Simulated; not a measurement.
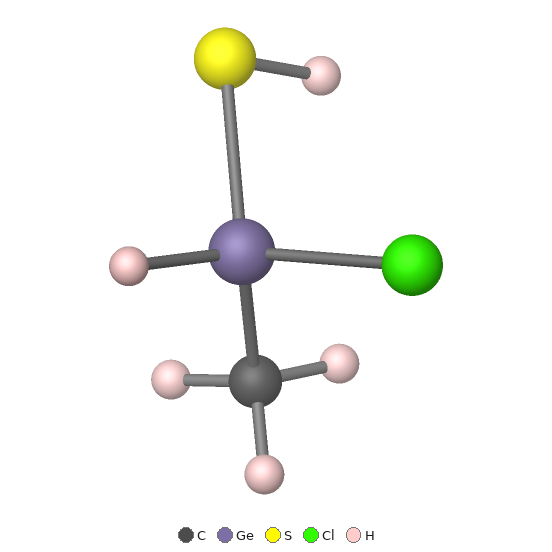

Starting geometry of the run.

The calculation was set up as follows.

```yaml
crystal:
  periodic: [false, false, false]
  atoms:
    - {symbol: C, position_ang: [-0.669860, 0.875547, -0.557620]}
    - {symbol: Ge, position_ang: [-0.115167, -0.709043, 0.410344]}
    - {symbol: S, position_ang: [1.778603, -0.399068, 1.510726]}
    - {symbol: Cl, position_ang: [0.133964, -2.275678, -1.063211]}
    - {symbol: H, position_ang: [-0.820286, 1.699329, 0.140973]}
    - {symbol: H, position_ang: [-1.598956, 0.670965, -1.090544]}
    - {symbol: H, position_ang: [0.100045, 1.149359, -1.279203]}
    - {symbol: H, position_ang: [-1.118727, -1.232603, 1.445108]}
    - {symbol: H, position_ang: [2.398984, 0.174890, 0.466326]}
basis:
  gaussian: {orbitals: "6-31G*"}
hamiltonian: {xc: {name: BLYP}}
md: {timestep: 2 fs, n_steps: 30, ensemble: nvt_langevin, temperature: 1000, initial_velocities: maxwell_boltzmann, friction: 0.01, seed: 379}
```

It was started with:

```sh
dft run in.yaml --threads 2 --pin off --events-out ev --progress --plain --max-ram 22528MiB --backend cpu
```

Result (its end):

```
mean field -80987.50750217 eV, -2976.2360054006 hartree, gradient 2.4e-5 eV, S^2 0.000000; 1 other end points of the search recorded, 0 dependent functions left out
the calculation of the forces begins
reference -80987.50783894 eV, -2976.2360177767 hartree; 38, 38 occupied and 60, 60 virtual orbitals, 1191 factors
md step    30: t =    60.00 fs  T =   623.9 K  F+E_penalty+E_count = -80987.50750217 eV  E_kin = 0.725817 eV  (29 SCF iters)
Total energy: -80987.50783894 eV, -2976.2360177767 hartree
Atom 0 at    -1.069319     0.595224    -0.086616 Å, force    -3.307500     1.645133    -0.298603 eV/Å
Atom 1 at    -0.144948    -0.866077     0.653722 Å, force     1.363876    -2.269667     2.133852 eV/Å
Atom 2 at     2.046588    -0.170378     1.034808 Å, force    -0.692877     0.242256     0.757472 eV/Å
Atom 3 at     0.317842    -2.261103    -1.150973 Å, force    -0.567021     0.340599     0.587220 eV/Å
Atom 4 at    -1.392826     1.536654     0.596798 Å, force     0.477106    -2.325196    -1.309705 eV/Å
Atom 5 at    -1.888820     0.171004    -0.795729 Å, force     0.561808     0.855402     1.428065 eV/Å
Atom 6 at    -0.357702     0.942686    -0.792774 Å, force     1.129548     0.792378    -0.786584 eV/Å
Atom 7 at    -0.548986    -1.869312     1.996423 Å, force     0.015764     1.061228    -1.513696 eV/Å
Atom 8 at     2.004198    -0.853290    -0.099628 Å, force     1.019296    -0.342133    -0.998021 eV/Å
Dipole moment:    -0.551470     0.380194     0.087956 e Å
```

The calculation finished and met its thresholds.

Cost: the calculation behind this (9 atoms in its input) took 50 s of wall time on 2 threads of AMD EPYC 7R13. The host was shared, so the time is rough. The program was a development build.
